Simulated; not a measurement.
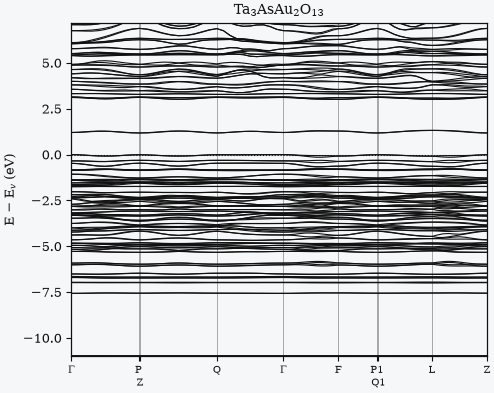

Band structure. Energies are counted from the top of the valence band. The path runs straight from each named point to the next.

Question: What lattice type does the k path imply?

Answer: A rhombohedral lattice: the path Γ–P–Z–Q–Γ–F–P1–Q1–L–Z runs through the special points of its Brillouin zone.

The input:

```yaml
crystal:
  lattice:
    - [5.24237, 3.02668, 4.14273]
    - [-5.24237, 3.02668, 4.14273]
    - [0.0, -6.05337, 4.14273]
  atoms:
    - { symbol: Ta, position: [0.23108, 0.57229, 0.23108] }
    - { symbol: Ta, position: [0.23108, 0.23108, 0.57229] }
    - { symbol: Ta, position: [0.57229, 0.23108, 0.23108] }
    - { symbol: As, position: [0.55878, 0.55878, 0.55878] }
    - { symbol: Au, position: [0.96559, 0.96559, 0.96559] }
    - { symbol: Au, position: [0.75105, 0.75105, 0.75105] }
    - { symbol: O, position: [0.40884, 0.66762, 0.40884] }
    - { symbol: O, position: [0.40884, 0.40884, 0.66762] }
    - { symbol: O, position: [0.66762, 0.40884, 0.40884] }
    - { symbol: O, position: [0.49726, 0.01313, 0.36024] }
    - { symbol: O, position: [0.36024, 0.49726, 0.01313] }
    - { symbol: O, position: [0.01313, 0.36024, 0.49726] }
    - { symbol: O, position: [0.36024, 0.01313, 0.49726] }
    - { symbol: O, position: [0.01313, 0.49726, 0.36024] }
    - { symbol: O, position: [0.49726, 0.36024, 0.01313] }
    - { symbol: O, position: [0.10963, 0.74806, 0.10963] }
    - { symbol: O, position: [0.10963, 0.10963, 0.74806] }
    - { symbol: O, position: [0.74806, 0.10963, 0.10963] }
    - { symbol: O, position: [0.3084, 0.3084, 0.3084] }
hamiltonian:
  xc: r2scan
  pseudopotentials: { kind: paw_fr }
magnetization:
  noncollinear: true
  spin_orbit: true
kpoints:
  mp_grid: { grid: [3, 3, 3] }
  band_path:
    path:
      - [0.0, 0.0, 0.0]
      - [0.4894532459, -0.5105467541, 0.4894532459]
      - [0.5, -0.5, 0.5]
      - [0.4789064917, 0.4789064917, 0.4789064917]
      - [0.0, 0.0, 0.0]
      - [0.5, -0.5, 0.0]
      - [0.5105467541, -0.4894532459, -0.4894532459]
      - [0.5210935083, -0.4789064917, -0.4789064917]
      - [0.5, 0.0, 0.0]
      - [0.5, -0.5, 0.5]
    npoints: 10
scf:
  occupations: { method: fermi_dirac, width: 0.05 }
  n_extra_bands: 47
output:
  forces: true
  stress: true
  eigenvalues: true
  fatbands: true
```

System: Ta3AsAu2O13, space group R3m, 19 atoms in the primitive cell.

Method: r2SCAN, built-in PAW, spin-orbit coupling, no magnetisation, 3×3×3 k mesh, 500 eV cutoff, Fermi-Dirac smearing of 0.05 eV.

Question: Is there a gap? Give its size, its kind and where the band edges lie.

Answer: The bands leave a gap. The gap along this path is 1.18 eV, from the valence-band top at Γ to the conduction-band bottom at P; the smallest direct gap, at P, is only slightly larger at 1.19 eV. At Γ the lowest conduction band lies only 0.03 eV higher. At P the top valence band lies only 0.01 eV lower.

Question: How much do the top valence band and the lowest conduction band disperse along the path?

Answer: The top valence band spans 0.1 eV and the lowest conduction band 0.1 eV.

Question: What are the direct gaps at Γ, Q and F?

Answer: The direct gaps are 1.21 eV at Γ, 1.19 eV at Q and 1.36 eV at F.

The PAW data sets were made with another functional. LDA, GGA and most meta-GGA functionals understate gaps. The cell is at −3 GPa in this functional. The cell was built by a generator and needn't be a form met in nature. In reduced coordinates of the cell that was run, P is (0.489, −0.511, 0.489), Z is (0.5, −0.5, 0.5), Q is (0.479, 0.479, 0.479), F is (0.5, −0.5, 0), P1 is (0.511, −0.489, −0.489), Q1 is (0.521, −0.479, −0.479) and L is (0.5, 0, 0).
